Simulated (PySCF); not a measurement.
Input

```
{"job": {"kind": "epr", "basis": "pcH-1"}, "charge": 0, "multiplicity": 2}
N     -1.084628     3.067264    -0.658327
C     -0.842322     1.952413    -0.697328
C     -0.516037     0.535444    -0.727925
C     -1.072970    -0.143494     0.463813
C     -0.282983    -1.222770     1.078544
F     -0.429802    -2.400906     0.298675
O      1.075770    -0.974054     1.168008
C      1.639776    -0.317746     0.115396
C      0.979305     0.363227    -0.810006
H     -0.980196     0.141425    -1.654006
H     -2.062713     0.075406     0.814827
H     -0.635117    -1.508725     2.076433
H      2.714755    -0.415016     0.129469
H      1.496486     0.847058    -1.619741
```

Command:

```sh
OMP_NUM_THREADS=1 python probes_run.py task.json out
```

Geometry: GFN2-xTB.

Method: UKS B3LYP, pcH-1 on C F H N O, non-relativistic, mean-field spin-orbit, GIAO in PySCF 2.14.0, density-fitted response routines.

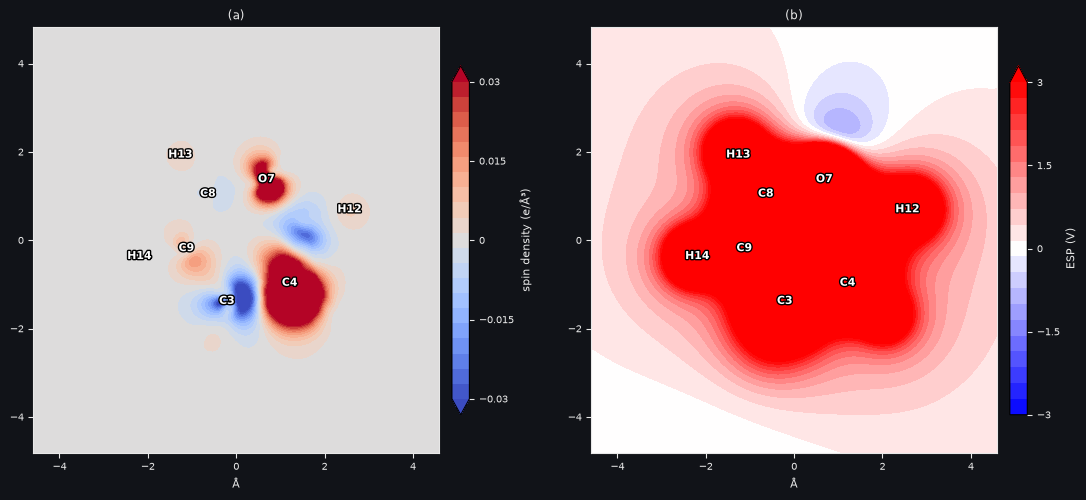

C6H5FNO (doublet). (a) spin density; (b) electrostatic potential on the plane of atoms C8, C9 and H14.

Describe what can be read from this map.

Answer.
- The section cuts through C, O and H sites.
- The unpaired spin (1 electron) lies mostly on C4 (about 0.7), in electrons by Hirshfeld's partition.
- Outside the dense part of the molecule the potential is most negative (−1.0 V) near O7.

Timing: the PySCF run behind this (14 atoms in its input) needed 61 s on one thread of Arm Neoverse V2, with a peak memory of 0.97 GiB. The host was shared, so the time is rough.
